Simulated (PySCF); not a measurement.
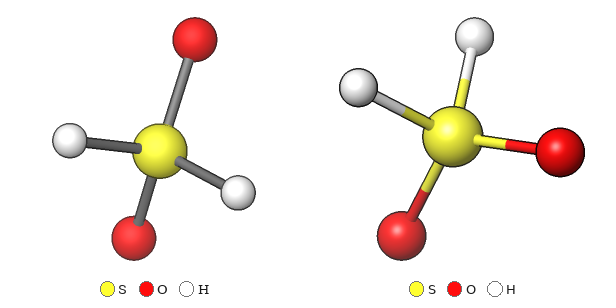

Both panels show the same species.

The geometry was computed by an optimisation with PBE0/def2-TZVP.

### Which formula does it have?

H₂O₂S, 5 atoms: 2 hydrogen, 2 oxygen and 1 sulfur.

### Which point group does it belong to?

C2v.

### Write the SMILES.

O=[SH2]=O

### How many sets of symmetry-equivalent atoms are there?

3: 1 S, 2 O, 2 H.

### Count the bonded pairs by element.

2 O–S, 2 S–H.

Timing: the run behind this (5 atoms in its input) took 27 s on 4 threads (processor not recorded).
